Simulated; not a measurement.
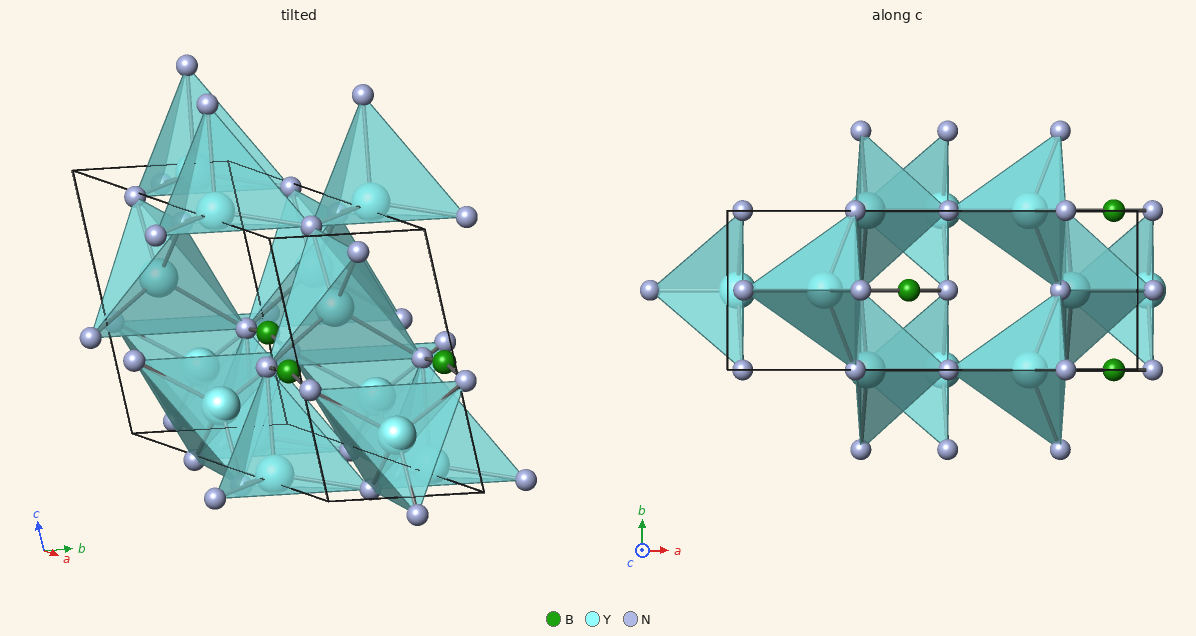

View slightly off an axis and along the c axis, drawn as a polyhedral model. The edges of the conventional unit cell are marked. Some neighbours outside the box are added.

Y3BN4, space group Cm (No. 8), a = 12.072 Å, b = 3.968 Å, c = 6.827 Å, α = 90.00°, β = 122.23°, γ = 90.00°. Provenance: a structure type filled with these elements by a generator (whether the compound takes this form wasn't checked). Earlier steps of the study, as a rule a relaxation of our own, may have changed the cell and positions, so they can lie some per cent off the listed ones. The program was used for an electronic-structure calculation on it.

This one geometry was computed with an electronic-structure code (DFT, plane waves, PAW) at five levels of theory: HSE06, r2SCAN, PBE, PBE with spin-orbit coupling and PBE0. It was relaxed beforehand with r2SCAN.

Which level gives the highest pressure at this volume, and what does that say about its equilibrium volume?

Highest: PBE (1.2 GPa) and PBE with spin-orbit coupling (1.2 GPa), which points to the largest equilibrium volume. Lowest, with the smallest volume: HSE06 (-0.8 GPa) and PBE0 (-0.8 GPa). Levels within 0.5 GPa of each other can't be told apart.

How does the band gap change with the level of theory?

PBE with spin-orbit coupling: a gap of 1.68 eV, indirect; PBE: a gap of 1.68 eV, indirect; r2SCAN: a gap of 1.99 eV, indirect; HSE06: a gap of 2.54 eV, indirect; PBE0: a gap of 3.23 eV, indirect.

Collect the results in a table.

| level | cutoff (eV) | k-mesh of the run's cell | gap (eV) | pressure (GPa) |
| --- | --- | --- | --- | --- |
| HSE06 | 420 | 4×4×4 | 2.54 | -0.8 |
| r2SCAN | 500 | 8×8×6 | 1.99 | 0.0 |
| PBE | 420 | 8×8×6 | 1.68 | 1.2 |
| PBE with spin-orbit coupling | 420 | 8×8×6 | 1.68 | 1.2 |
| PBE0 | 420 | 4×4×4 | 3.23 | -0.8 |

Gaps are taken on the k-mesh, the band path or extra points of each run.

Time and hardware: 5 timed runs behind this (inputs of 8 atoms) took 19 s to 2.7 min of wall time each (median 2.4 min), on 4 threads of Arm Neoverse V2. Of these: PBE band structure, 19 s; r2SCAN single point, 35 s; HSE06 single point, 2.6 min; PBE0 single point, 2.7 min. Launch command: `dft run input.yaml --threads 4 --pin off --max-ram 6451MiB --backend cpu --events-out ev --progress --plain --runs-dir out`. This isn't a like-for-like benchmark. The hosts were shared, so the times are rough. The program was a development build.
